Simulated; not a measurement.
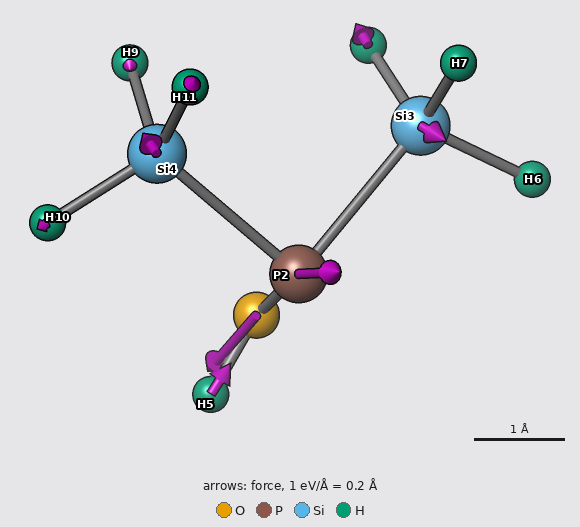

Starting geometry of Si$_{2}$PH$_{7}$O (coarse preliminary run) with the computed forces as purple arrows. Style: ball-and-stick. Shown from a free direction.

The start comes from a force field.

All numbers below come from RKS PBE-D4/def2-SVP. (force threshold 0.03 eV/Å; at most 200 steps)

> Is this structure relaxed? If not, where do the atoms go?

It isn't relaxed: the largest force vector, on the O atom, is 6.40 eV/Å. The final displacements follow the starting forces only in part (cosine between the two patterns 0.32). The atom that moves furthest after the best rigid fit is an H atom (0.42 Å). Largest moves by element: H 0.42 Å, O 0.15 Å, Si 0.15 Å, P 0.11 Å. Among the contacts that change: O–P 1.559 → 1.725 Å, H–Si 1.414 → 1.506 Å, P–Si 2.191 → 2.281 Å, H–Si 1.448 → 1.507 Å. Among the angles between lasting bonds that change: P–O–H 114.0° → 106.4°, O–P–Si 103.9° → 97.3°, P–Si–H 112.5° → 108.2°. Among other motions, groups turn about O–P by about 35°. After 7 accepted moves (8 points after the start) the energy has fallen by 0.734 eV. The largest force component goes from 5.1 to 0.017 eV/Å. The line search rejected the trial step at point 7 of the run, counted from 0.

Run time: the run behind this (11 atoms in its input) took 9 s of wall time on 4 threads of Arm Neoverse V2. Command: `dft run in.yaml --threads 4 --pin off --events-out ev --progress --plain --max-ram 10444MiB`. The host was shared with other jobs. The program was a development build.
